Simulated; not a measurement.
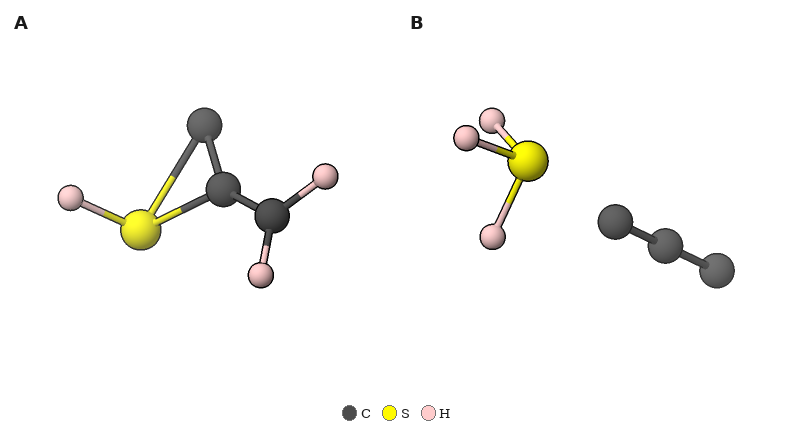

2 stationary structures of one formula. Charge +1, singlet. Geometries: PBE0-D4/def2-TZVP. Electronic energies: RHF-CCSD(T) (frozen core)/def2-TZVPP, without zero-point energy. No frequency run is at hand to confirm each as a minimum. Each is one conformer, not always the lowest.

Rank them by energy, lowest first.

Answer. A is lowest (C1); B lies 2.604 eV above it.

Give E(B) − E(A) in eV at these levels too: r2SCAN-D4/def2-TZVPP; B3LYP-D4/def2-TZVPP; PBE-D4/def2-TZVPP; RHF-CCSD(T) (frozen core)/def2-TZVPP; PBE0-D4/def2-TZVP; ωB97M-V/def2-TZVPP; PBE0-D4/def2-TZVPP.

| level | E(B) − E(A) (eV) |
| --- | --- |
| r2SCAN-D4/def2-TZVPP | +3.119 |
| B3LYP-D4/def2-TZVPP | +2.784 |
| PBE-D4/def2-TZVPP | +3.102 |
| RHF-CCSD(T) (frozen core)/def2-TZVPP | +2.604 |
| PBE0-D4/def2-TZVP | +3.214 |
| ωB97M-V/def2-TZVPP | +2.853 |
| PBE0-D4/def2-TZVPP | +3.209 |

Timing: 14 timed runs behind this (inputs of 7 atoms) needed 1.3 to 35 s of wall time each (median 3.1 s), on 2 threads of Arm Neoverse V1. The hosts were shared, so the times are rough. The program was a development build.
